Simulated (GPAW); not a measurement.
Two runs on ZrS2 (1T monolayer).

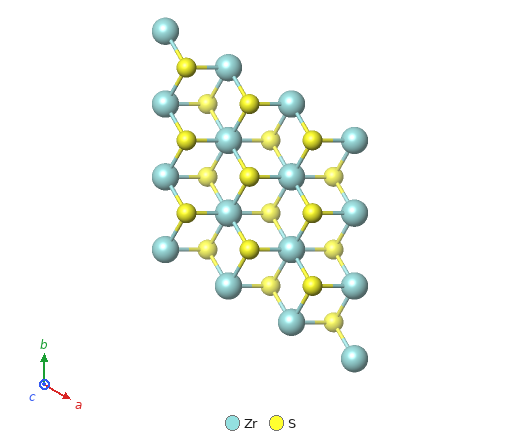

The structure (zirconium light teal, sulfur yellow). 3×3×1 cells are drawn. Some periodic images of atoms are drawn too.

The cell holds 3 atoms: 1 Zr and 2 S. Its edges and angles: a = 3.596 Å, b = 3.596 Å, c = 14.300 Å, α = 90.0°, β = 90.0°, γ = 120.0°. Vacuum lies along c.

```xyz
3
Lattice="3.5958 0.0000 0.0000 -1.7979 3.1140 0.0000 0.0000 0.0000 14.3000" Properties=species:S:1:pos:R:3
Zr    0.0000    0.0000    7.1500
S     0.0000    2.0760    8.5900
S     1.7979    1.0380    5.7100
```

The structure was relaxed with LDA. The runs that relaxed it are not among those shown.

The first (GPAW, one-shot HSE06 on LDA, PAW, 12×12×1 mesh, static) moved the gap on the mesh from 0.95 eV to 2.08 eV.

**Question.** What gap does the second give (GPAW, one-shot PBE0 on LDA, PAW, 12×12×1 mesh, static)?

2.69 eV, that is +0.61 eV from the first. A hybrid holds a fixed share of exchange, and no screening is computed.

Wall times in the study that this comes from, which may hold more runs than are used here (GPAW, ZrS2, 3 atoms, k-mesh 12×12×1, cutoff 450 eV), all on 16 MPI ranks of Arm Neoverse V2, shared host:

| run | level | wall time |
| --- | --- | --- |
| SCF | LDA | 5.8 s |
| hybrid levels | HSE06 on LDA | 3.3 s |
| hybrid levels | PBE0 on LDA | 3.7 s |

Each time is that of one step. Some steps read the files of earlier runs, which need not all be listed here.

[Paths, hosts, dates, memory and timing lines, banners, echoed tables and standing remarks are left out of the program output.]

[Logs are printed without paths, hosts, clocks, repeated set-up lines and the standing remarks that a program may print on its own settings, such as how far it seeks lower states.]

[Runs of the session that timed out or met a known fault of the program may be left out.]

[Hosts, paths, dates, database ids (printed as entryN), source tags and the programs' standing remarks are cut or masked in the printed files.]
